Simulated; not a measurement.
**Single-point calculation, with input and output: CO**

- system: CO
- method: RPA (PBE)/def2-TZVPP, RKS

The geometry was optimised with wB97X-V/def2-SVP.

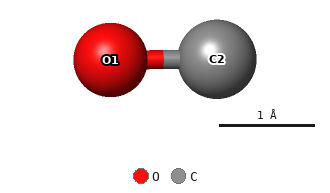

The structure (ball-and-stick view, seen on its broad side; atoms are numbered from 1 in the order of the input).

Input file
```yaml
crystal:
  periodic: [false, false, false]
  atoms:
    - {symbol: O, position_ang: [0.914051, 0.678517, 0.577137]}
    - {symbol: C, position_ang: [0.104679, 0.077693, 0.066093]}
basis:
  gaussian:
    orbitals: def2-TZVPP
hamiltonian:
  xc: {name: PBE}
correlation:
  method: rpa
  frozen_orbitals: {C: 1, O: 1}
```

Run as:
```bash
dft run run.yaml --threads 1 --pin off --max-ram 3480MiB --events-out events.jsonl --progress --plain --runs-dir runs
```

Output
```
Functional definition: PBE
  name "PBE"
  parameter kappa = 0.804
  parameter beta = 0.06672455060314922
  exchange = pbe_x(kappa = kappa, mu = beta*pi^2/3)
  correlation = pbe_c(beta = beta)
407 factors; integrals over basis functions are off by at most 7.0e-4 eV
mean field evaluation 1: about -3079.1517 eV, gradient 3.7e1 eV
mean field evaluation 2: about -3079.1509 eV, gradient 3.7e1 eV
mean field evaluation 4: about -3080.2456 eV, gradient 2.2e1 eV
mean field evaluation 8: about -3081.2604 eV, gradient 8.2e-2 eV
mean field evaluation 16: about -3081.2604 eV, gradient 1.8e-6 eV
mean field -3081.26043640 eV, -113.2342324843 hartree, gradient 1.8e-6 eV, S^2 0.000000; 0 other end points of the search recorded, 0 dependent functions left out
2 core orbitals not correlated: weight in the atoms' cores, before any rotation towards them, 1.000 or more for the frozen orbitals, at most 0.000 for the correlated occupied ones
reference -3068.52915460 eV, -112.7663665077 hartree; 5, 5 occupied and 55, 55 virtual orbitals, 407 factors
Total energy: -3083.30596124 eV, -113.3094041356 hartree
```

Key numbers

| quantity | value |
| --- | --- |
| outcome | converged |
| total energy | −113.309404 hartree |
| SCF energy | −113.234233 hartree |
| correlation energy | −0.543038 hartree |
| basis functions | 62 |
| SCF solution under orbital rotations | stable |
| hardware | 1 thread of Arm Neoverse V2, 24 GiB of memory available, shared host |
| wall time | 0.54 s |
| peak memory | 0.093 GiB |
